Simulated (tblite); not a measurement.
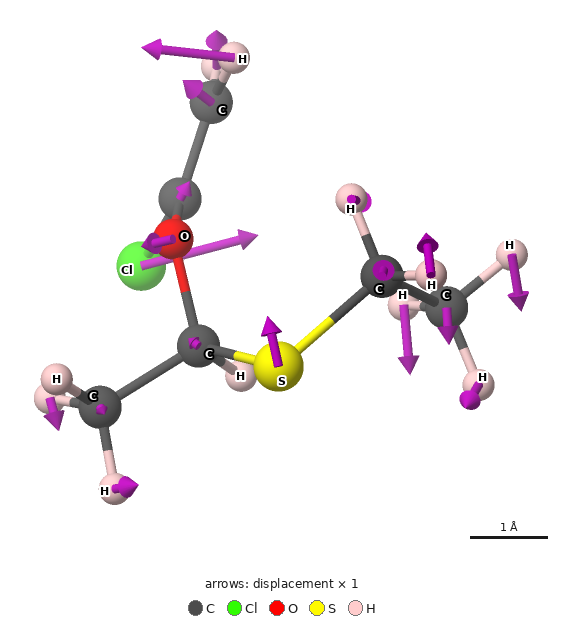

A relaxation of C6H11ClOS. The starting structure is drawn; purple arrows show the displacements, at their true length. The two geometries are superimposed by the best rigid fit.

Style: ball-and-stick. Shown at a tilt.

Theory: GFN2-xTB geometry optimisation, gas phase in tblite. 

Describe the change and its energy.

Answer. Over 154 geometry steps the energy falls by 21.5 kJ/mol. The atom that moves furthest after the best rigid fit is the Cl atom (1.60 Å). By element the largest moves are Cl 1.60 Å, H 1.26 Å, S 0.68 Å, C 0.59 Å, O 0.58 Å. Some distances before and after: C–O 1.376 → 1.337 Å, C–O 1.439 → 1.411 Å, C–H 1.089 → 1.074 Å, C–C 1.526 → 1.516 Å. Among the angles between lasting bonds that change: Cl–C–O 122.8° → 116.4°, C–O–C 115.3° → 121.0°, C–C–O 119.4° → 123.5°. Among other motions, groups turn about C–O by about 50°, C–S by about 25°. The run took 5.8 s on 1 thread of Intel(R) Xeon(R) Processor @ 2.50GHz (shared host).
